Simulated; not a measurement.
**TbSbO3: a trial structure relaxed**

Aim: relax a trial structure of TbSbO3 and see where it ends.

Method: DFT PBE, scalar-relativistic, plane waves, PAW; 4f electrons in the core of a trivalent norm-conserving potential.

1 further run of the same task is left out (it didn't finish).

### Step 1. The starting structure

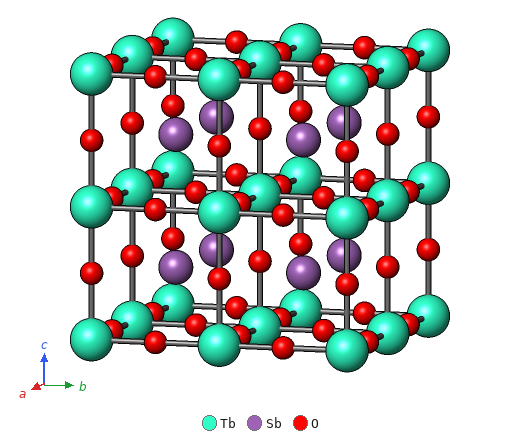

Start, viewed slightly off an axis; terbium teal, antimony purple, oxygen red. 2×2×2 cells are drawn. Atoms on the faces are drawn again on the opposite ones.

Coordinates:

```cif
data_structure
_symmetry_space_group_name_H-M 'Pm-3m'
_symmetry_Int_Tables_number 221
_cell_length_a 4.4581
_cell_length_b 4.4581
_cell_length_c 4.4581
_cell_angle_alpha 90.000
_cell_angle_beta 90.000
_cell_angle_gamma 90.000
_cell_volume 88.61
loop_
_atom_site_label
_atom_site_type_symbol
_atom_site_symmetry_multiplicity
_atom_site_Wyckoff_symbol
_atom_site_fract_x
_atom_site_fract_y
_atom_site_fract_z
_atom_site_occupancy
Tb1 Tb 1 a 0.00000 0.00000 0.00000 1
Sb1 Sb 1 b 0.50000 0.50000 0.50000 1
O1 O 3 d 0.50000 0.00000 0.00000 1
```

A structure generator made this guess: random cell by space group and Wyckoff sites (Pm-3m, No. 221). Its size is a rough estimate.

### Step 2. Probe: one point on a coarse mesh

File input.yaml:

```yaml
crystal:
  lattice:
    - [4.45814206, 0.0, 0.0]
    - [0.0, 4.45814206, 0.0]
    - [0.0, 0.0, 4.45814206]
  atoms:
    - { symbol: Tb, position: [0.0, 0.0, 0.0] }
    - { symbol: Sb, position: [0.5, 0.5, 0.5] }
    - { symbol: O, position: [0.5, 0.0, 0.0] }
    - { symbol: O, position: [0.0, 0.5, 0.0] }
    - { symbol: O, position: [0.0, 0.0, 0.5] }
basis:
  ecutwfc: 690
kpoints:
  mp_grid: { grid: [4, 4, 4] }
hamiltonian:
  xc: pbe
  pseudopotentials:
    kind: paw
    paw: { Tb: "pseudopotentials/pbe/nc/lanthanide_3plus/Tb.nc.paw" }
scf:
  occupations: { method: gaussian, width: 0.1 }
  lower_state_search: "off"
output:
  forces: true
  stress: true
  eigenvalues: true
```

Started as:

```sh
$ dft run input.yaml --threads 1 --pin off --max-ram 2560MiB --backend cpu --events-out ev --progress --plain --runs-dir out
```

Log, cut to the lines that bear on the results:

```text
[...]
SCF converged after 8 iterations
Free energy (F): -9347.048207 eV
[...]
E sigma→0 (E₀):  -9347.042215 eV
Entropy (-TS):   -0.011984 eV (-2.397 meV/atom)
Fermi energy:    6.833921 eV
[...]
--- Forces (eV/Å), atoms counted from 1 ---
  atom   1  Tb     0.00000000    -0.00000000     0.00000000
  atom   2  Sb     0.00000000    -0.00000000    -0.00000000
  atom   3  O      0.00000000    -0.00000000     0.00000000
  atom   4  O      0.00000000    -0.00000000     0.00000000
  atom   5  O      0.00000000    -0.00000000    -0.00000000
[...]
--- Stress (GPa, compression-positive) ---
       -7.035327       0.000000       0.000000
       -0.000000      -7.035327       0.000000
        0.000000       0.000000      -7.035327
  P = ⅓ Tr σ = -7.0353 GPa (-70.353 kbar)
--- Band table (eV; the first three rows and the last of 10) ---
  k-point 0: bands = ["-35.3257", "-23.4766", "-23.4766", "-23.4717", "-23.4717", "-23.4717", "-12.3691", "-12.3691", "-12.3691", "-9.3334", "-8.9936", "-8.9936", "-1.7632", "4.5471", "4.5471", "4.5471", "5.9558", "5.9558", "5.9558", "6.7724", "6.7724", "6.7724", "9.1470", "9.1470", [...]
[...]
```

It took 9.6 s on 1 thread of AMD EPYC (Zen 3), shared host; peak memory 0.39 GiB.

From the probe: pressure -7.0 GPa, largest force 0.00 eV/Å, gap on this mesh none (metal). A guess like this is first relaxed loosely on the coarse mesh.

(Part 1 of 3 ends here.)
